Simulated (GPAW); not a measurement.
# K K ELNES/XANES of KBr (Fm-3m) from DFT

Aim: the near-edge shape at the K K edge of KBr (Fm-3m), and what the core hole does to it.

Main program and level: GPAW 26.7.0; X-ray absorption from dipole matrix elements to empty bands, plane-wave PAW PBE.

### Step 1. Starting point

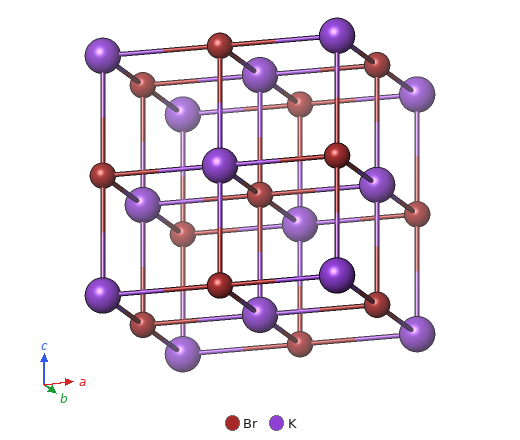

The starting structure, seen from a free direction (bromine red, potassium purple). This picture shows the conventional cell, with its axes. Some periodic images of atoms are drawn too.

As a file:

```
Br K
1.0
     0.00000    3.30000    3.30000
     3.30000    0.00000    3.30000
     3.30000    3.30000    0.00000
Br K
1 1
Direct
  0.50000 0.50000 0.50000
  0.00000 0.00000 0.00000
```

### Step 2. The field without a hole

A plain self-consistent run shows whether there is a gap, which decides the set-up of the core-hole run.

File scf.py:

```python
import numpy as np
from ase import Atoms
from ase.parallel import parprint, paropen
from gpaw import GPAW, PW, FermiDirac, Mixer, MixerDif, setup_paths
from gpaw.test import gen
setup_paths.insert(0, '.')
gen('K', name='nch1s', xcname='PBE', corehole=(1, 0, 0), write_xml=True)
from gpaw.mpi import world
world.barrier()

atoms = Atoms('BrK',
    cell=[[0, 3.3, 3.3],
     [3.3, 0, 3.3],
     [3.3, 3.3, 0]],
    scaled_positions=[[0.5, 0.5, 0.5],
     [0, 0, 0]],
    pbc=True)
atoms.calc = calc = GPAW(legacy_gpaw=True, mode=PW(430, force_complex_dtype=True), xc='PBE', setups={1: 'nch1s'},
    kpts={'size': (7, 7, 7), 'gamma': True}, occupations=FermiDirac(0.05),
    charge=0, mixer=Mixer(0.1, 5, 50), maxiter=150,
    convergence={'density': 0.0001, 'eigenstates': 1e-6}, txt='scf.txt')
energy = atoms.get_potential_energy() + calc.get_reference_energy()
ef = calc.get_fermi_level()
out = dict(energy=energy, fermi=ef, forces=atoms.get_forces().tolist())
parprint(f'all-electron energy {energy:.4f} eV, Fermi level {ef:.4f} eV')
ev = np.array([[calc.get_eigenvalues(k, s) for k in range(len(calc.get_ibz_k_points()))] for s in range(calc.get_number_of_spins())])
out['homo'], out['lumo'], out['counts'] = ev[ev < ef].max(), ev[ev > ef].min(), sorted(set((ev < ef).sum((0, 2)).tolist()))
out['filled'] = (ev[:, 0] < ef).sum(1).tolist()
import json
with paropen('out.json', 'w') as f:
    json.dump(out, f)
```

On the command line:

```bash
OMP_NUM_THREADS=1 mpirun -n 2 gpaw python scf.py
```

Numbers of over 12 decimals in the logs are rounded to 6 here.

The log of the run:

```text
Input parameters:
  convergence: {density: 0.0001,
                eigenstates: 1e-06}
  kpts: {gamma: True,
         size: (7, 7, 7)}
  maxiter: 150
  mixer: {backend: pulay,
          beta: 0.1,
          method: separate,
          nmaxold: 5,
          weight: 50}
  mode: {ecut: 430.0,
         force_complex_dtype: True,
         name: pw}
  occupations: {fixmagmom: False,
                name: fermi-dirac,
                width: 0.05}
  setups: {1: nch1s}
  xc: PBE

Initialize ...

[... PAW data sets ...]

Reference energy: -87284.501329  # eV

Spin-paired calculation

[... convergence settings ...]
Symmetries present (total): 48
  [... symmetry matrices ...]

343 k-points: 7 x 7 x 7 Monkhorst-Pack grid
20 k-points in the irreducible part of the Brillouin zone
       k-points in crystal coordinates                weights
   0:     0.00000000    0.00000000    0.00000000          1/343
   1:     0.14285714    0.14285714    0.00000000          6/343
   2:     0.14285714    0.14285714    0.14285714          8/343
   3:     0.28571429    0.14285714    0.14285714         12/343
   4:     0.28571429    0.28571429    0.00000000          6/343
   5:     0.28571429    0.28571429    0.14285714         24/343
   6:     0.28571429    0.28571429    0.28571429          8/343
   7:     0.42857143   -0.28571429   -0.28571429         12/343
   8:     0.42857143    0.28571429   -0.42857143         48/343
   9:     0.42857143    0.28571429   -0.28571429         24/343
          ...
  19:     0.42857143    0.42857143    0.42857143          8/343

Wave functions: Plane wave expansion
  Cutoff energy: 430.000 eV
  Number of coefficients (min, max): 1438, 1468
  Pulay-stress correction: 0.000000 eV/Ang^3 (de/decut=0.000000)
  Using FFTW library
  Wavefunction extrapolation:
    Improved wavefunction reuse through dual PAW basis

Occupation numbers: Fermi-Dirac:
  width: 0.0500  # eV

Eigensolver
   Davidson(niter=2)

Densities:
  Coarse grid: 24*24*24 grid
  Fine grid: 48*48*48 grid
  Total Charge: 0.000000

Density mixing:
  Method: separate
  Backend: pulay
  Linear mixing parameter: 0.1
  old densities: 5
  Width of damping distribution: 1.1
  Damping of long wavelength oscillations: 50

[... Hamiltonian set-up ...]
Number of atoms: 2
Number of atomic orbitals: 9
Number of bands in calculation: 9
Number of valence electrons: 16
Bands to converge: occupied

... initialized

Initializing position-dependent things.

Density initialized from atomic densities
Creating initial wave functions:
  9 bands from LCAO basis set

                 Br

       K

Atomic positions and initial magnetic moments

Positions:
   0 Br     3.300000    3.300000    3.300000    ( 0.0000,  0.0000,  0.0000)
   1 K      0.000000    0.000000    0.000000    ( 0.0000,  0.0000,  0.0000)

Unit cell:
           periodic     x           y           z      points  spacing
  1. axis:    yes    0.000000    3.300000    3.300000    24     0.1588
  2. axis:    yes    3.300000    0.000000    3.300000    24     0.1588
  3. axis:    yes    3.300000    3.300000    0.000000    24     0.1588

  Lengths:   4.666905   4.666905   4.666905
  Angles:   60.000000  60.000000  60.000000

Effective grid spacing dv^(1/3) = 0.1732

iter:   1    -6.469268
iter:   2    -6.423138   -1.82  -1.32
iter:   3    -6.341911   -1.82  -1.39
iter:   4    -6.349183   -2.03  -1.58
iter:   5    -6.350528   -3.04  -1.77
iter:   6    -6.350729c  -3.98  -2.59
iter:   7    -6.350661c  -4.08  -2.78
iter:   8    -6.350838c  -4.17  -2.94
iter:   9    -6.350631c  -4.14  -2.80
iter:  10    -6.350575c  -5.59  -3.20
iter:  11    -6.350575c  -6.61c -4.16c

Converged after 11 iterations.

Dipole moment: (-0.000000, 0.000000, -0.000000) |e|*Ang

Energy contributions relative to reference atoms: (reference = -87284.501329)

Kinetic:         +5.129594
Potential:       -4.353210
External:        +0.000000
XC:              -6.468954
Entropy (-ST):   -0.000000
Local:           -0.658005
SIC:             +0.000000
--------------------------
Free energy:     -6.350575
Extrapolated:    -6.350575

Showing only first 2 kpts
 Kpt  Band  Eigenvalues  Occupancy
  0     6     -0.19829    2.00000
  0     7     -0.19829    2.00000
  0     8      4.24347    0.00000

  1     6     -0.26457    2.00000
  1     7     -0.26456    2.00000
  1     8      4.85998    0.00000

Fermi level: 1.52927

Gap: 4.442 eV
Transition (v -> c):
  (s=0, k=0, n=7, [0.00, 0.00, 0.00]) -> (s=0, k=0, n=8, [0.00, 0.00, 0.00])
No difference between direct/indirect transitions

Forces in eV/Ang:
  0 Br   -0.00000    0.00000   -0.00000
  1 K    -0.00000    0.00000    0.00000
Scalar-relativistic atomic PBE calculation for K (Potassium, Z=19)
Core hole in 1s state (1s occupation: 2.0)
600 radial gridpoints.
|------------------------------------------------|
|------------------------------------------------|
[... the atom generator's iteration count ...]

Energy contributions:
-------------------------
Kinetic:     +605.575744
XC:           -33.353632
Potential:  -1174.258832
-------------------------
Total:       -602.036720

state      eigenvalue         ekin         rmax
-----------------------------------------------
1s^2.0 :  -129.417635   174.301205        0.053
2s^2.0 :   -12.985900    28.555415        0.318
2p^6.0 :   -10.294302    27.498621        0.263
3s^2.0 :    -1.298661     5.113116        1.077
3p^6.0 :    -0.691375     4.047189        1.156
4s^1.0 :    -0.085214     0.361410        4.167
-----------------------------------------------
(units: Bohr and Hartree)

Generating PAW setup
Kinetic energy of the core from tauc = 573.024806
Cutoffs:
rc(s)=2.120
rc(p)=2.090
rc(d)=1.770
rc(vbar)=2.070
rc(comp)=2.090
rc(nct)=2.120

Kinetic energy of the core states: 570.704967
Charge: 0.0
Core electrons: 10.0
Valence electrons: 9.0
Pseudo-core charge: 0.000515
Shape function alpha=2.289
Pseudo-electron charge 7.285599
state    eigenvalue         norm
--------------------------------
3s(2) :    -1.298661     0.973389
4s(1) :    -0.085214     0.996539
3p(6) :    -0.691375     0.723628
*p    :     0.308625
*d    :     0.000000
--------------------------------

Diagonalizing with gridspacing h=0.050

state   all-electron     PAW
-------------------------------
3s:      -1.298661    -1.299239
3p:      -0.691375    -0.692667
*d:                    0.007875
*f:                    0.052153
-------------------------------
all-electron energy -87290.8519 eV, Fermi level 1.5293 eV
```

It took 4.2 s on 2 MPI ranks of Arm Neoverse V2, shared host; peak memory 0.17 GiB; 8.3 s of CPU time.

The mesh shows a gap of 4.44 eV, so the hole is first treated in a charged cell, without the excited electron.

### Step 3. Spectrum without a core hole, K atom 2

This cheap baseline ignores the attraction of the hole: it shows the absorber's empty states as they are in the ground state. The data set with a hole of occupation 0 only carries the core orbital.

The absorber has 6 Br at 3.30 Å (octahedral, site symmetry m-3m).

File xas.py:

```python
import numpy as np
from ase import Atoms
from ase.parallel import parprint, paropen
from gpaw import GPAW, PW, FermiDirac, Mixer, MixerDif, setup_paths
from gpaw.test import gen
setup_paths.insert(0, '.')
gen('K', name='nch1s', xcname='PBE', corehole=(1, 0, 0), write_xml=True)
from gpaw.mpi import world
world.barrier()

atoms = Atoms('BrK',
    cell=[[0, 3.3, 3.3],
     [3.3, 0, 3.3],
     [3.3, 3.3, 0]],
    scaled_positions=[[0.5, 0.5, 0.5],
     [0, 0, 0]],
    pbc=True)
atoms.calc = calc = GPAW(legacy_gpaw=True, mode=PW(430, force_complex_dtype=True), xc='PBE', setups={1: 'nch1s'},
    kpts={'size': (7, 7, 7), 'gamma': True}, occupations=FermiDirac(0.02),
    charge=0, mixer=Mixer(0.1, 5, 50), maxiter=150,
    convergence={'density': 0.0001, 'eigenstates': 1e-6}, txt='scf.txt')
energy = atoms.get_potential_energy() + calc.get_reference_energy()
ef = calc.get_fermi_level()
out = dict(energy=energy, fermi=ef, forces=atoms.get_forces().tolist())
parprint(f'all-electron energy {energy:.4f} eV, Fermi level {ef:.4f} eV')
ev = np.array([[calc.get_eigenvalues(k, s) for k in range(len(calc.get_ibz_k_points()))] for s in range(calc.get_number_of_spins())])
out['homo'], out['lumo'], out['counts'] = ev[ev < ef].max(), ev[ev > ef].min(), sorted(set((ev < ef).sum((0, 2)).tolist()))
out['filled'] = (ev[:, 0] < ef).sum(1).tolist()

from ase.units import Ha
from gpaw.xas import dipole_matrix_elements
nb = int(calc.get_number_of_electrons() / 2) + 46
top, nb = nb, nb + 8 + nb // 12
nscf = calc.fixed_density(kpts={'size': (5, 5, 5), 'gamma': True}, nbands=nb,
    convergence={'bands': top, 'eigenstates': 1e-5}, maxiter=60, txt='nscf.txt')
cell = atoms.cell.array
ops = [cell.T @ U.T @ np.linalg.inv(cell.T) for U in nscf.wfs.kd.symmetry.op_scc]
filled = [8]  # bands filled in the ground state, by spin
E = np.arange(-25, 34, 0.1)
fwhm = np.interp(E, [4, 25], [0.9, 3.5])
Y, X, zero, highest = 0, 0, 1e9, 1e9
for spin in range(nscf.get_number_of_spins()):
    wfs = nscf.wfs
    A = dipole_matrix_elements(wfs.setups[1])
    eps = np.zeros((wfs.kd.nibzkpts, nb))
    d = np.zeros((3, A.shape[1], wfs.kd.nibzkpts, nb), complex)
    for kpt in wfs.kpt_u:
        if kpt.s == spin and 1 in kpt.P_ani:
            eps[kpt.k] = kpt.eps_n * Ha
            d[:, :, kpt.k] = (kpt.weight * wfs.nspins / 2) ** 0.5 * np.inner(A, kpt.P_ani[1])
    world.sum(eps)
    world.sum(d)
    T = np.einsum('amkn,bmkn->abkn', d, d.conj()).real
    T = sum(np.einsum('ai,ijkn,bj->abkn', R, T, R) for R in ops) / len(ops)
    empty = np.ones_like(eps, bool) & (np.arange(nb) >= filled[spin])
    zero, highest = min(zero, eps[empty].min()), min(highest, eps[:, top - 1].min())
    lines = [(eps, T, empty)] if spin == 0 else lines + [(eps, T, empty)]
for eps, T, empty in lines:
    f = np.einsum('aakn->akn', T).reshape(3, -1)
    x = eps.ravel() - zero
    w = np.interp(x, E, fwhm) / 2.35482
    g = np.exp(-0.5 * ((E[:, None] - x) / w) ** 2) / (w * (2 * np.pi) ** 0.5)
    Y = Y + (f * empty.ravel()) @ g.T
    X = X + (f * ~empty.ravel()) @ g.T
out.update(E=E.round(2).tolist(), xas=Y.tolist(), xes=X.tolist(), zero=zero, valid=highest - zero, nk=len(eps), nb=nb)
for i in range(0, len(E), 10):
    parprint(f'{E[i]:7.2f}', *(f'{v:10.3e}' for v in Y[:, i]))
import json
with paropen('out.json', 'w') as f:
    json.dump(out, f)
```

On the command line:

```bash
OMP_NUM_THREADS=1 mpirun -n 2 gpaw python xas.py
```

The log of the run:

```text
Input parameters:
  convergence: {density: 0.0001,
                eigenstates: 1e-06}
  kpts: {gamma: True,
         size: (7, 7, 7)}
  maxiter: 150
  mixer: {backend: pulay,
          beta: 0.1,
          method: separate,
          nmaxold: 5,
          weight: 50}
  mode: {ecut: 430.0,
         force_complex_dtype: True,
         name: pw}
  occupations: {fixmagmom: False,
                name: fermi-dirac,
[...]
*p    :     0.308625
*d    :     0.000000
--------------------------------

Diagonalizing with gridspacing h=0.050

state   all-electron     PAW
-------------------------------
3s:      -1.298661    -1.299239
3p:      -0.691375    -0.692667
*d:                    0.007875
*f:                    0.052153
-------------------------------
all-electron energy -87290.8519 eV, Fermi level 1.5293 eV
[...]
32.00  1.165e-06  1.165e-06  1.165e-06
  33.00  1.089e-06  1.089e-06  1.089e-06
[key lines of the parts left out:]
Converged after 11 iterations.
Dipole moment: (-0.000000, -0.000000, -0.000000) |e|*Ang
Free energy:     -6.350575
Fermi level: 1.52927
```

Elapsed: 9.2 s, on 2 MPI ranks; peak memory 0.19 GiB; 18 s of CPU time.

The K K spectrum, K atom 2, no core hole (energy from the lowest empty level; intensity scaled to a mean of 1 over the first 20 eV):

```
E (eV)  intensity
  -2.0       0.00
  -0.5       0.00
   1.0       0.07
   2.5       0.73
   4.0       0.48
   5.5       1.25
   7.0       1.78
   8.5       1.23
  10.0       1.08
  11.5       0.98
  13.0       0.70
  14.5       0.73
  16.0       1.18
  17.5       1.50
  19.0       1.28
  20.5       1.06
  22.0       0.94
  23.5       0.88
  25.0       1.08
  26.5       1.27
  28.0       1.19
  29.5       1.16
```

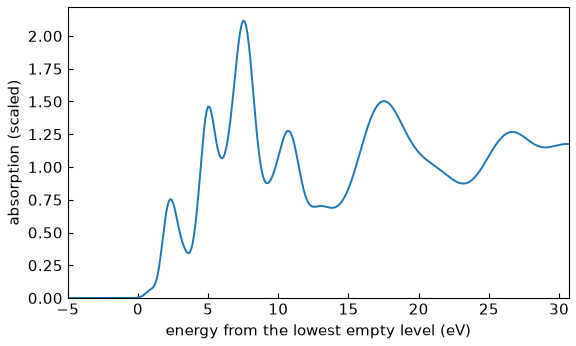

The K K edge, K atom 2, no core hole: main maxima at 5.0, 7.5 and 17.5 eV.

Main maxima below 30 eV (height): 2.3 eV (0.75), 5.0 eV (1.46), 7.5 eV (2.12), 10.7 eV (1.28), 17.5 eV (1.50) and 26.7 eV (1.27). A K edge sees empty p states on the absorber.

The same matrix elements for filled bands give the K K emission of K atom 2 (ground-state approximation; energy from the lowest empty level, largest value 1):

```
E (eV)  emission
 -24.0      0.00
 -22.5      0.00
 -21.0      0.00
 -19.5      0.00
 -18.0      0.00
 -16.5      0.15
 -15.0      0.22
 -13.5      0.00
 -12.0      0.00
 -10.5      0.00
  -9.0      0.00
  -7.5      0.00
  -6.0      0.00
  -4.5      0.01
  -3.0      0.00
  -1.5      0.00
   0.0      0.00
   1.5      0.00
   3.0      0.00
```

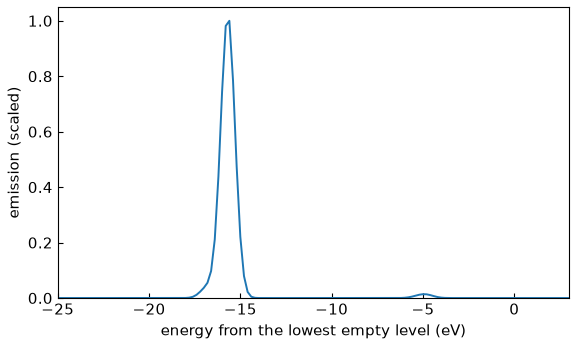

X-ray emission from the filled bands.

Emission maxima: -15.6 eV (1.00).

### Step 4. Supercell without a hole, the energy reference

The photon energy needs a difference of total energies, so the cell and mesh of the coming hole run are first run without a hole.

Edit scf.py of step 2 so:

```diff
@@ -10,11 +10,17 @@
 
-atoms = Atoms('BrK',
-    cell=[[0, 3.3, 3.3],
-     [3.3, 0, 3.3],
-     [3.3, 3.3, 0]],
+atoms = Atoms('Br4K4',
+    cell=[[0, -6.6, 0],
+     [-6.6, 0, 0],
+     [0, 0, -6.6]],
     scaled_positions=[[0.5, 0.5, 0.5],
-     [0, 0, 0]],
+     [0, 0.5, 0],
+     [0.5, 0, 0],
+     [0, 0, 0.5],
+     [0, 0, 0],
+     [0.5, 0, 0.5],
+     [0, 0.5, 0.5],
+     [0.5, 0.5, 0]],
     pbc=True)
-atoms.calc = calc = GPAW(legacy_gpaw=True, mode=PW(430, force_complex_dtype=True), xc='PBE', setups={1: 'nch1s'},
-    kpts={'size': (7, 7, 7), 'gamma': True}, occupations=FermiDirac(0.05),
+atoms.calc = calc = GPAW(legacy_gpaw=True, mode=PW(430, force_complex_dtype=True), xc='PBE', setups={4: 'nch1s'},
+    kpts={'size': (3, 3, 3), 'gamma': True}, occupations=FermiDirac(0.02),
     charge=0, mixer=Mixer(0.1, 5, 50), maxiter=150,
```

On the command line:

```bash
OMP_NUM_THREADS=1 mpirun -n 2 gpaw python scf.py
```

The log of the run:

```text
Input parameters:
  convergence: {density: 0.0001,
                eigenstates: 1e-06}
  kpts: {gamma: True,
         size: (3, 3, 3)}
  maxiter: 150
  mixer: {backend: pulay,
          beta: 0.1,
          method: separate,
          nmaxold: 5,
          weight: 50}
  mode: {ecut: 430.0,
         force_complex_dtype: True,
         name: pw}
  occupations: {fixmagmom: False,
                name: fermi-dirac,
[...]
3s(2) :    -1.298661     0.973389
4s(1) :    -0.085214     0.996539
3p(6) :    -0.691375     0.723628
*p    :     0.308625
*d    :     0.000000
--------------------------------

Diagonalizing with gridspacing h=0.050

state   all-electron     PAW
-------------------------------
3s:      -1.298661    -1.299239
3p:      -0.691375    -0.692667
*d:                    0.007875
*f:                    0.052153
-------------------------------
all-electron energy -349163.4078 eV, Fermi level 1.5293 eV
[key lines of the parts left out:]
Converged after 11 iterations.
Dipole moment: (0.000000, 0.000000, -0.000000) |e|*Ang
Free energy:    -25.403609
Fermi level: 1.52934
```

Wall time 7.4 s (2 MPI ranks); peak memory 0.23 GiB.

Reference energy: -349163.408 eV with the cores included.

[end of part 1 of 2]

[Banner, clock and machine lines of the logs are left out without a mark of their own.]

[Logs are printed without paths, hosts, clocks, repeated set-up lines and the standing remarks that a program may print on its own settings, such as how far it seeks lower states.]

[Hosts, paths, dates, database ids (printed as entryN), source tags and the programs' standing remarks are cut or masked in the printed files.]

[Lists of maxima count a maximum above −3 eV only where it reaches 4 % of the highest in the window and stands out from its surroundings by 2 % of it (1.5 % where it reaches 55 %); shoulders and weaker maxima are passed over, and of the rest the first, up to two pre-edge ones and the few strongest are named.]
